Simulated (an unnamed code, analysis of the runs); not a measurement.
# Scatterers in a linear Se chain, part 3 of 4

Wanted: T(E), conductance and thermopower of the chain with each of a few defects.

unnamed code; DFT LDA, plane waves, PAW; relaxation of a chain's period (the session's first sound run).

So far, channels at the energy nearest the Fermi level, one spin: step 3 (the perfect wire) 3.

**4. Relaxation of the scattering region (continued)**

Level of this step: DFT LDA, plane waves, PAW; relaxation of a junction in a chain, ends held (unnamed code).

Relaxation path (22 of 40):

```csv
step,energy less that of the first step (eV),largest force component (eV/Å)
1,0.0000,0.7651
3,-0.3341,0.9994
5,-0.9297,0.3305
7,-0.9962,0.1692
8,-1.0042,0.1157
10,-1.0265,0.1977
12,-1.0476,0.1271
14,-1.0619,0.1133
16,-1.1104,0.1654
18,-1.2077,0.1301
20,-1.2595,0.1070
21,-1.2408,0.3808
23,-1.2676,0.0449
25,-1.2762,0.0153
27,-1.2785,0.0220
29,-1.2803,0.0457
31,-1.2842,0.0772
33,-1.3079,0.1042
34,-1.3275,0.1041
36,-1.3596,0.2301
38,-1.3829,0.0650
40,-1.3845,0.0292
```

Relaxation steps 21, 39 were tried and not accepted.

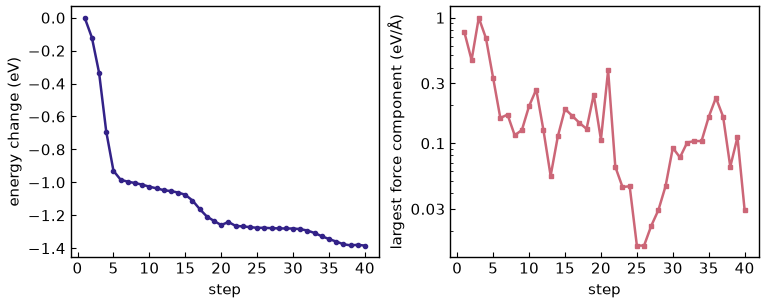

Energy and largest force along the relaxation.

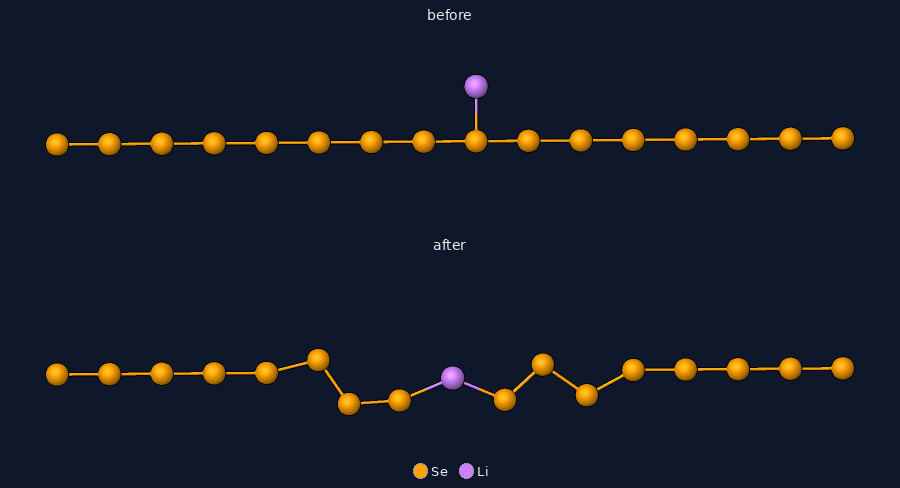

The structure before and after the relaxation, drawn at the same scale.

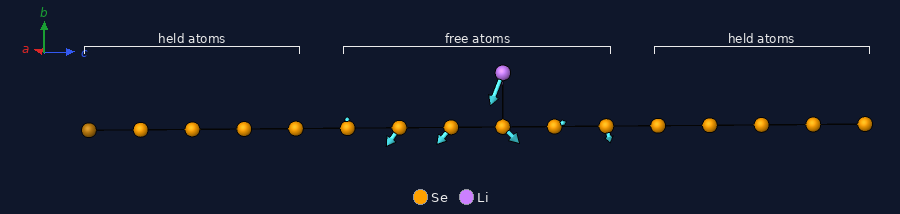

Displacements in the relaxation, scaled; the longest in the cell stands for 2.89 Å. Some periodic images of atoms are drawn too.

The atoms that moved most (Å):

```csv
atom,dx,dy,dz,length
Li15,0.000,-2.698,-1.049,2.894
Se8,0.000,-1.263,1.285,1.802
Se6,0.000,-1.393,-1.002,1.716
Se7,0.000,-1.256,-1.077,1.654
Se10,0.000,-1.088,0.263,1.119
Se9,0.000,0.265,0.637,0.690
Se5,0.000,0.547,-0.029,0.548
```

Numbers from this step:

```yaml
energy_at_zero_smearing: -75557.7005 eV
```

The largest force component on a free atom ends at 0.029 eV/Å, under the limit of 0.03. Li ends nearest to Se at 2.53 Å and Se at 2.55 Å. 6 atoms of the wire itself, hydrogen apart, moved by over 0.45 Å, up to 1.80 Å.

**5. Transmission, 15 atoms, defect Li placed at the side, top site**

This step: DFT LDA, plane waves, PAW; transmission of a junction in a chain (unnamed code).

The cell is now read as a scatterer between two semi-infinite leads, named by two sites one period apart. The scattering states in its self-consistent potential are matched to the leads' states at each energy. One point across is taken, as for a wire in vacuum.

The input, input.yaml:

```yaml
crystal:
  lattice:
    - [7.5, 0.0, 0.0]
    - [0.0, 7.5, 0.0]
    - [0.0, 0.0, 32.7001899415]
  atoms:
    - { symbol: Se, position: [0.5, 0.5, 0.0] }
    - { symbol: Se, position: [0.5, 0.5, 0.071428571] }
    - { symbol: Se, position: [0.5, 0.5, 0.142857143] }
    - { symbol: Se, position: [0.5, 0.5, 0.214285714] }
    - { symbol: Se, position: [0.5, 0.5729598829, 0.2848360474] }
    - { symbol: Se, position: [0.5, 0.3142393941, 0.3264967527] }
    - { symbol: Se, position: [0.5, 0.332593577, 0.3956402421] }
    - { symbol: Se, position: [0.5, 0.3315964774, 0.5393060097] }
    - { symbol: Se, position: [0.5, 0.535384802, 0.5909190114] }
    - { symbol: Se, position: [0.5, 0.3549217369, 0.6508961737] }
    - { symbol: Se, position: [0.5, 0.5, 0.714285714] }
    - { symbol: Se, position: [0.5, 0.5, 0.785714286] }
    - { symbol: Se, position: [0.5, 0.5, 0.857142857] }
    - { symbol: Se, position: [0.5, 0.5, 0.928571429] }
    - { symbol: Li, position: [0.5, 0.4610756959, 0.4679240848] }
kpoints:
  mp_grid: { grid: [1, 1, 4] }
scf:
  occupations: { method: fermi_dirac, width: 0.05 }
hamiltonian:
  xc: lda
output:
  transmission:
    e_range: [-2, 2]
    de: 0.035
    kmesh: [1, 1]
    reduced_basis: true
    leads: [[13, 0]]
  dos: { projected: true, e_range: [-4, 3] }
  write_potential: true
  write_density: true
  volumetric_format: npy
```

The run is started by

```
dft run input.yaml --threads 4 --pin off --max-ram 8192MiB --backend cpu --events-out ev --progress --plain --runs-dir out
```

Numbers of over 12 decimals in the logs are rounded to 6 here.

Output:

```text
[...]
Crystal: 15 atoms, lattice volume = 1839.386 Å³
Basis set: ecut = 420 eV, 35973 PW (Γ)
Bands: 137, of which v1, the nominal top of the filled ones, is band 114 counted from 1 (113 counted from 0)
Symmetry: 2 space group operations
[...]
k-points: 3 of 4 (time reversal used)
[...]
SCF iter   1: F=—  HF=-75557.923629 eV  |F-HF|=—  |Δ(HF+E_count)|=         —  Δρ=4.49e-3  dr2=3.51e0  ethr=1.77e-3  ⟨swp⟩=6.0  Hψ=1604  notcnv=0  defer=20
[...]
SCF iter  13: F=-75557.764062 eV  HF=-75557.764062 eV  |F-HF|=3.21e-8  |Δ(HF+E_count)|=   5.91e-9  Δρ=7.42e-7  dr2=3.65e-8  ethr=4.41e-11  ⟨swp⟩=12.0  Hψ=1398  notcnv=0
SCF 1 converged in 13 iterations: F = -75557.764062 eV  dr2 = 3.65e-8
[...]
transmission: 41 of 246 steps passed
transmission: 82 of 246 steps passed
[...]
transmission: 246 of 246 steps passed
WARN: The output density's exchange-correlation potential varies sharply where the density is thin. Do not read a vacuum level from v_tot or v_xc, or from such a field of the output density. On a cell that repeats whose density bears no net charge and no dipole along the vacuum's axis use v_es (v_loc + v_h of the components); under efield.dipole_correction with no amplitude use v_es + v_field, which holds any externa [...]
SCF converged after 13 iterations
Free energy (F): -75557.764062 eV
[...]
Internal energy: -75557.641452 eV  (E = F + TS)
E sigma→0 (E₀):  -75557.702757 eV
Entropy (-TS):   -0.122610 eV (-8.174 meV/atom)
Fermi energy:    -2.718346 eV
[...]
--- Band table (eV) ---
  k-point 0: bands = [... 110 lower, -3.2888, -3.2020, -2.9320, -2.6931, -2.6022, -2.3075, -2.2729, -2.0762, ... 19 higher]
  k-point 1: bands = [... 110 lower, -3.2756, -3.2313, -2.8938, -2.6951, -2.6262, -2.3676, -2.2656, -2.0690, ... 19 higher]
  k-point 2: bands = [... 110 lower, -3.2611, -3.2576, -2.8540, -2.6978, -2.6550, -2.4201, -2.2588, -2.0649, ... 19 higher]
--- Transmission ---
  basis      : 497 plane waves across, 41 finite elements along
  points     : 1, standing for a mesh of 1 x 1
[...]
crystal 0  : Se1, at the sites [13, 0], period 2.3357 Å, over 18.69 Å; its Hamiltonian steps by up to 15.2 meV
[...]
filled         : 71.0 meV over the level at which it is neutral
    channels       : 3.000000e0 a spin
[...]
junction   : crystal 0 to crystal 0, -0.47 to 29.89 Å
    transmission   : 1.652154e-1 a spin
    error estimate : 3.771312e-5 a spin from the reduction of the transverse basis, at the most 6.555769e-5 at 1.465000 eV
    conductance    : 2.2096e13 S/m² at 300 K (2.2020e13 on every other energy)
    error estimate : 0.3 % from the energy spacing and 0.0 % from band edges of the leads and from resonances (wavevectors taken as independent; lower de), 0.0 % from the reduction of the transverse basis, 13.1 % from the steps of its leads' Hamiltonians or their offsets (lay more layers), 26.3 % from the distance to neutral
    resistance     : 4.2838e-2 Ω µm² beyond half of each lead's own
```

Elapsed: 54 s, on 4 threads of Arm Neoverse V1, shared host; peak memory 2.9 GiB; 3.4 min of CPU time.

Numbers from this step:

* energy at zero smearing: -75557.7028 eV
* transmission at the energy nearest the Fermi level, one spin: 0.1652
* step of the lead's Hamiltonian: 15.2 meV
* conductance of the junction: 0.1604 G₀

Table of transmission, one spin by energy, zero at the Fermi level:

```csv
energy (eV),"transmission, one spin"
-2.0000,0.00414
-1.7550,0.00628
-1.5100,0.00712
-1.2650,0.00788
-0.9850,0.0120
-0.7400,0.0206
-0.4950,0.0512
-0.2500,0.170
-0.1100,0.223
-0.0050,0.165
0.2400,0.0510
0.4850,0.0494
0.7650,0.0707
1.0100,0.108
1.2550,0.271
1.5000,0.401
1.7450,0.311
```

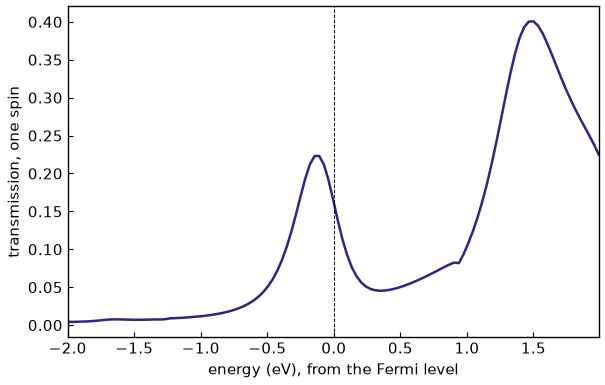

Transmission, one spin, plotted against energy.

The open channels of the lead, one spin by energy, zero at the Fermi level:

```csv
energy (eV),"open channels of the lead, one spin"
-2.0000,3
-1.7550,3
-1.5100,3
-1.2650,3
-0.9850,3
-0.7400,3
-0.4950,3
-0.2500,3
-0.0050,3
0.2400,3
0.4850,3
0.7650,3
1.0100,1
1.2550,1
1.5000,1
1.7450,1
```

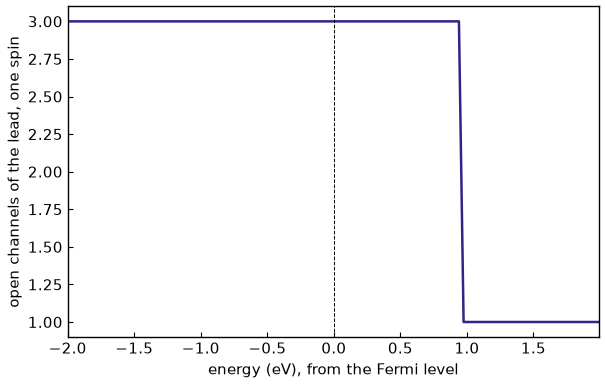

Open channels of the lead, one spin, plotted against energy.

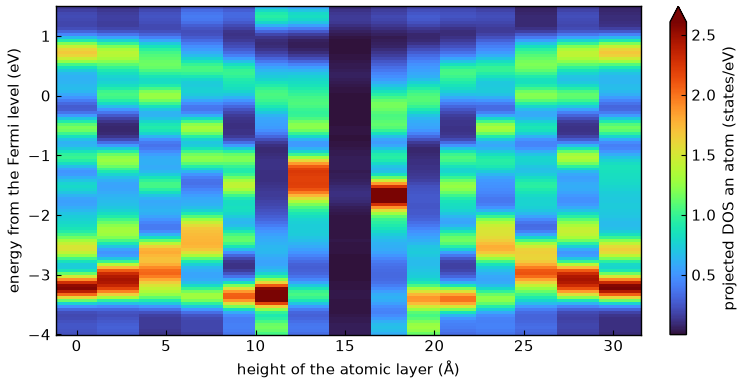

Projected DOS an atom over height of the atomic layer and energy from the Fermi level. Layers: Se Se Se Se Se Se Se Li Se Se Se Se Se Se Se (hydrogen named only where alone); broadened by a Gaussian of 0.15 eV, since few k-points sample the long cell.

By hand: the program gives 2.2096 × 10^13 S/m² over the cell's cross-section of 56.25 Å² = 5.625 × 10^-19 m², so one cell conducts 1.243 × 10^-5 S. Divided by G0 = 2e²/h = 7.748 × 10^-5 S this is 0.160 G0, a resistance of 80.5 kΩ.

The conductance is 0.160 G₀, with 3 channels a spin open in the lead. The lead's Hamiltonian steps by 15.2 meV, which the program lets pass, though it counts in the error estimate. The largest term of the program's error estimate is 26 %.

**6. Landauer integrals, 15 atoms**

This step: Landauer integrals over the computed T(E), interpolated linearly between its energies (analysis of the runs above).

Conductance and thermopower are moments of T(E) over the thermal window; sliding the window along E stands for a gate that leaves T(E) rigid.

This step gave:

```
conductance at 300 K, interpolated from T(E) : 0.1603 G₀
thermopower at 300 K                         : 30.10 μV/K
Lorenz number over L0                        : 0.9352
```

T(E) held rigid; rough near sharp steps of T(E). Table of conductance at 300 K by shift of the leads' level:

```csv
shift of the leads' level (eV),conductance at 300 K (G₀)
-1.6,0.00743
-1.4,0.00726
-1.2,0.00908
-1.0,0.0118
-0.8,0.0178
-0.6,0.0338
-0.4,0.0842
-0.2,0.196
0.0,0.160
0.2,0.0602
0.4,0.0466
0.6,0.0570
0.8,0.0738
1.0,0.106
1.2,0.226
1.4,0.375
1.6,0.371
```

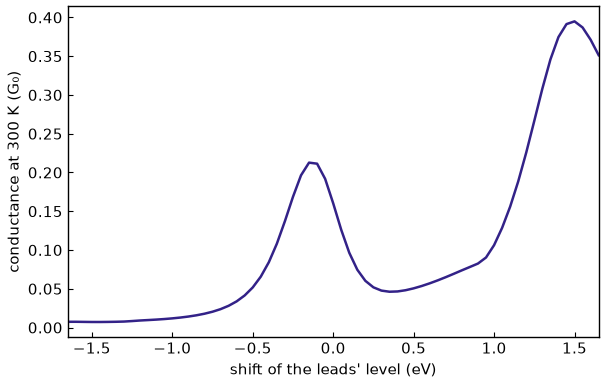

Conductance at 300 K, plotted against shift of the leads' level.

T(E) held rigid; rough near sharp steps of T(E). Thermopower at 300 K against shift of the leads' level:

```csv
shift of the leads' level (eV),thermopower at 300 K (μV/K)
-1.50,1.41
-1.25,-12.5
-1.00,-11.9
-0.75,-21.2
-0.50,-34.3
-0.25,-25.7
0.00,30.1
0.25,17.8
0.50,-7.85
0.75,-9.31
1.00,-26.6
1.25,-22.6
1.50,0.813
```

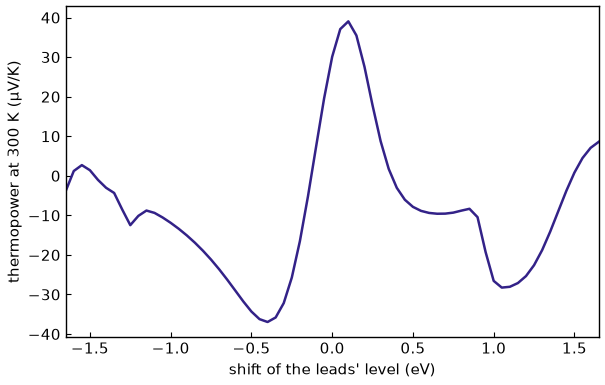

Thermopower at 300 K, plotted against shift of the leads' level.

The two levels move by half the bias each and T(E) is held rigid. Current from the zero-bias T(E) against bias:

```csv
bias (V),current from the zero-bias T(E) (μA)
0.000,0
0.100,1.24
0.200,2.45
0.300,3.61
0.400,4.67
0.500,5.59
0.600,6.37
0.700,7.03
0.800,7.58
0.900,8.05
1.000,8.47
1.100,8.85
1.200,9.21
1.300,9.56
1.400,9.90
1.500,10.2
1.600,10.6
1.700,11.0
1.800,11.3
1.900,11.7
2.000,12.1
```

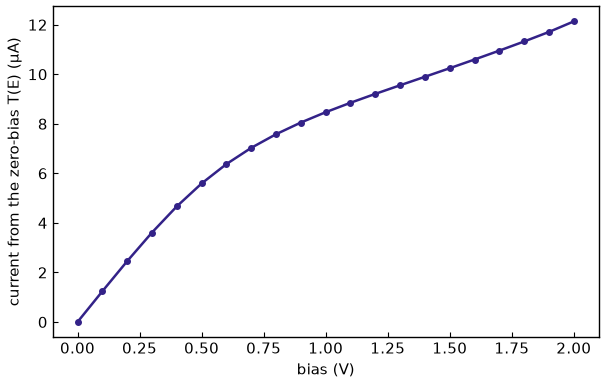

Current from the zero-bias T(E), plotted against bias.

By hand, Mott's formula: S = −(π²k²T/3e) d ln T/dE, and π²k²T/3e = 7.33 μV/K × eV at 300 K. The computed T is 0.212 at -0.075 eV and 0.113 at +0.065 eV, so d ln T/dE ≈ -4.49 per eV and S ≈ 32.9 μV/K, against 30.1 from the integrals.

The thermopower is 30.1 μV/K. The Lorenz ratio is 0.94, where the Wiedemann-Franz law gives 1. Moving the level by up to 0.1 eV either way gives 7.3 to 39 μV/K.

**7. Transmission, 14 atoms, defect one atom moved sideways, not relaxed**

This step: DFT LDA, plane waves, PAW; transmission of a junction in a chain (unnamed code).

System of this step: linear Se chain, one atom moved sideways, not relaxed. The cell holds 14 atoms: 14 Se. Cell: a = 7.500 Å, b = 7.500 Å, c = 32.700 Å, α = 90.0°, β = 90.0°, γ = 90.0°. Regions: held atoms, 8 atoms (8 Se); free atoms, 6 atoms (6 Se). Vacuum lies along a and b. The structure's axis is c.

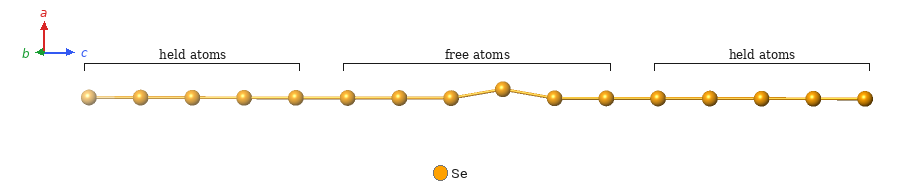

The cell of this step (selenium orange). Some periodic images of atoms are drawn too.

The transmission is computed for this geometry in the same way.

input.yaml, the sections that differ from step 5:

```yaml
crystal:
  lattice:
    - [7.5, 0.0, 0.0]
    - [0.0, 7.5, 0.0]
    - [0.0, 0.0, 32.7001899415]
  atoms:
    - { symbol: Se, position: [0.5, 0.5, 0.0] }
    - { symbol: Se, position: [0.5, 0.5, 0.071428571] }
    - { symbol: Se, position: [0.5, 0.5, 0.142857143] }
    - { symbol: Se, position: [0.5, 0.5, 0.214285714] }
    - { symbol: Se, position: [0.5, 0.5, 0.285714286] }
    - { symbol: Se, position: [0.5, 0.5, 0.357142857] }
    - { symbol: Se, position: [0.5, 0.5, 0.428571429] }
    - { symbol: Se, position: [0.553333333, 0.5, 0.5] }
    - { symbol: Se, position: [0.5, 0.5, 0.571428571] }
    - { symbol: Se, position: [0.5, 0.5, 0.642857143] }
    - { symbol: Se, position: [0.5, 0.5, 0.714285714] }
    - { symbol: Se, position: [0.5, 0.5, 0.785714286] }
    - { symbol: Se, position: [0.5, 0.5, 0.857142857] }
    - { symbol: Se, position: [0.5, 0.5, 0.928571429] }
# kpoints, scf, hamiltonian, output: as in step 5
```

Output:

```text
[...]
Crystal: 14 atoms, lattice volume = 1839.386 Å³
Basis set: ecut = 420 eV, 35973 PW (Γ)
Bands: 135, of which v1, the nominal top of the filled ones, is band 112 counted from 1 (111 counted from 0)
Symmetry: 4 space group operations
[...]
k-points: 3 of 4
[...]
SCF iter   1: F=—  HF=-75354.011855 eV  |F-HF|=—  |Δ(HF+E_count)|=         —  Δρ=3.91e-3  dr2=3.53e-1  ethr=1.77e-3  ⟨swp⟩=6.0  Hψ=1563  notcnv=0  defer=7
[...]
SCF iter   7: F=-75353.910612 eV  HF=-75353.910612 eV  |F-HF|=4.72e-8  |Δ(HF+E_count)|=   1.42e-7  Δρ=1.39e-6  dr2=6.09e-8  ethr=4.46e-11  ⟨swp⟩=11.7  Hψ=1407  notcnv=0
SCF 1 converged in 7 iterations: F = -75353.910612 eV  dr2 = 6.09e-8
[...]
transmission: 41 of 246 steps passed
transmission: 82 of 246 steps passed
[...]
transmission: 246 of 246 steps passed
[...]
SCF converged after 7 iterations
Free energy (F): -75353.910612 eV
[...]
Internal energy: -75353.813552 eV  (E = F + TS)
E sigma→0 (E₀):  -75353.862082 eV
Entropy (-TS):   -0.097060 eV (-6.933 meV/atom)
Fermi energy:    -3.070773 eV
[...]
--- Band table (eV) ---
  k-point 0: bands = [... 108 lower, -3.9679, -3.3872, -3.3851, -3.3704, -3.3505, -2.5694, -2.4876, -2.4859, ... 19 higher]
  k-point 1: bands = [... 108 lower, -3.6388, -3.6232, -3.4175, -3.1350, -3.0576, -2.7478, -2.6786, -2.3502, ... 19 higher]
  k-point 2: bands = [... 108 lower, -3.8743, -3.8605, -3.0429, -2.9818, -2.9043, -2.8955, -2.5883, -2.5790, ... 19 higher]
--- Transmission ---
  basis      : 497 plane waves across, 41 finite elements along
  points     : 1, standing for a mesh of 1 x 1
[...]
filled         : 11.7 meV over the level at which it is neutral
    channels       : 3.000000e0 a spin
[...]
junction   : crystal 0 to crystal 0, 0.47 to 30.83 Å
    transmission   : 2.972340e0 a spin
[...]
conductance    : 4.0937e14 S/m² at 300 K (4.0936e14 on every other energy)
[...]
resistance     : 2.2879e-5 Ω µm² beyond half of each lead's own
```

It took 44 s on 4 threads; peak memory 2.8 GiB.

This step gave:

- energy at zero smearing: -75353.8621 eV
- transmission at the energy nearest the Fermi level, one spin: 2.972
- step of the lead's Hamiltonian: 3.4 meV
- conductance of the junction: 2.972 G₀

Transmission, one spin against energy, zero at the Fermi level:

```csv
energy (eV),"transmission, one spin"
-2.0000,2.98
-1.7550,2.99
-1.5100,3.00
-1.2650,3.00
-0.9850,2.99
-0.7400,2.99
-0.4950,2.98
-0.2500,2.98
-0.0050,2.97
0.2400,2.95
0.4850,2.90
0.7650,2.73
1.0100,0.946
1.2550,0.986
1.5000,0.989
1.7450,0.990
```

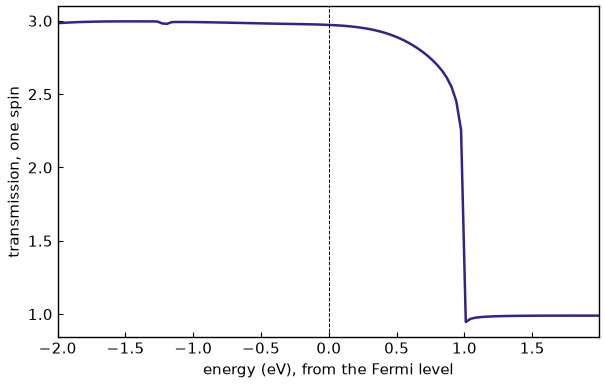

Transmission, one spin against energy.

Open channels of the lead, one spin against energy, zero at the Fermi level:

```csv
energy (eV),"open channels of the lead, one spin"
-2.0000,3
-1.7550,3
-1.5100,3
-1.2650,3
-0.9850,3
-0.7400,3
-0.4950,3
-0.2500,3
-0.0050,3
0.2400,3
0.4850,3
0.7650,3
1.0100,1
1.2550,1
1.5000,1
1.7450,1
```

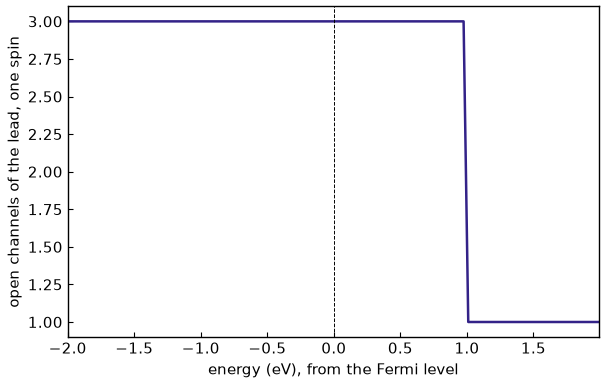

Open channels of the lead, one spin, plotted against energy.

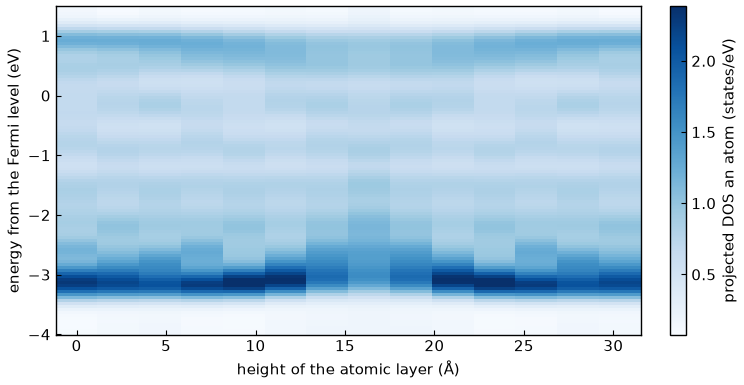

Projected DOS an atom over height of the atomic layer and energy from the Fermi level. Layers: Se Se Se Se Se Se Se Se Se Se Se Se Se Se (hydrogen named only where alone); broadened by a Gaussian of 0.15 eV, since few k-points sample the long cell.

The conductance is 2.97 G₀, with 3 channels a spin open in the lead. The lead's Hamiltonian steps by 3.4 meV, which the program lets pass, though it counts in the error estimate.

(Continued in part 4 of 4.)

[Logs are printed without paths, hosts, clocks, repeated set-up lines and the standing remarks that a program may print on its own settings, such as how far it seeks lower states.]

[Hosts, paths, dates, database ids (printed as entryN), source tags and the programs' standing remarks are cut or masked in the printed files.]
